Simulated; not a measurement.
```xyz
7
charge 0, multiplicity 2
F     1.7037   -0.0646   -0.1005
C    -0.7361   -0.9141   -0.7731
Si    1.0659   -1.2378   -1.0197
H    -1.4896   -1.6119   -1.1357
H    -1.1361    0.0642   -0.5056
H    -0.1063    1.8280    1.9799
H     0.3857    1.4504    1.5636
```

Describe the molecule in this file.

It has 7 atoms: 1 carbon, 4 hydrogen, 1 fluorine and 1 silicon (CH4FSi). Judged by distances it falls into 2 fragments: CH2FSi, H2. The point group is C1. It is an open-shell species. Coordination: 1 C trigonal planar; 1 Si bent.

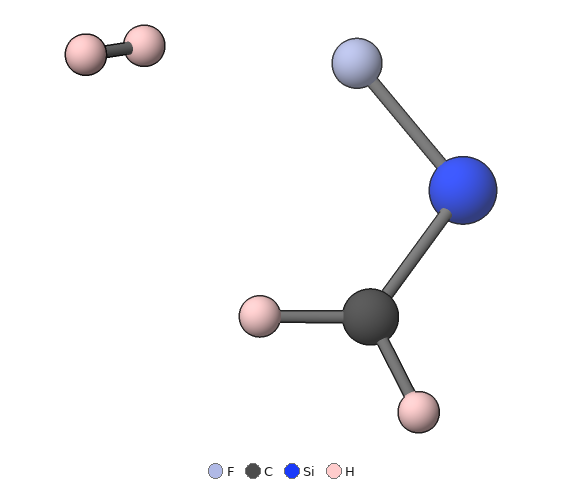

Simulated data, not a measurement (program: the program).

Timing: the PBE-D4/def2-TZVPP run behind this (7 atoms in its input) took 4.1 s on 2 threads of Arm Neoverse V1. The host was shared, and the program was a development build.
